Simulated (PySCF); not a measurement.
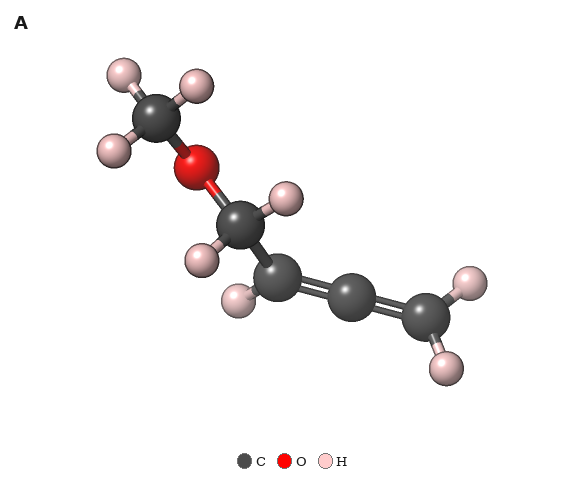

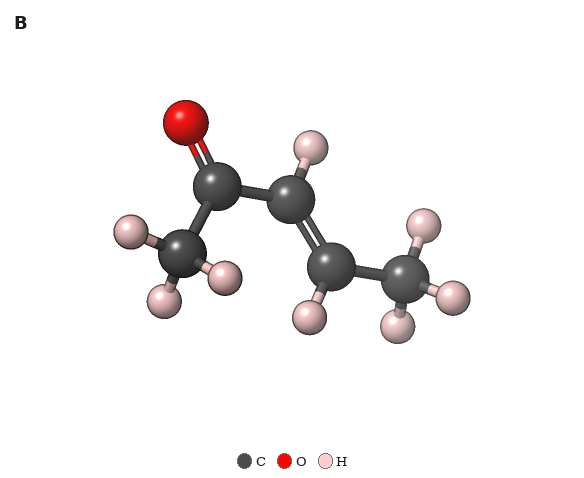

2 stationary structures of one formula. Geometries: PBE0-D3(BJ)/def2-SVP. Electronic energies: PBE0-D3(BJ)/def2-SVP (PySCF 2.14.0), without zero-point energy. No frequency run is at hand to confirm each as a minimum. Each is one conformer, not always the lowest.

### How are they related?

They are constitutional isomers of C5H8O: A `C=C=CCOC`, B `C/C=C/C(C)=O`.

### Which structure is the most stable?

B is lowest; A lies 1.987 eV above it.

Timing: of two timed runs behind this (PBE0-D3(BJ)/def2-SVP geometry optimisation; inputs of 14 atoms), the shorter took 34 s of wall time and the longer 48 s, on one thread of Arm Neoverse V2. The hosts were shared, so the times are rough.
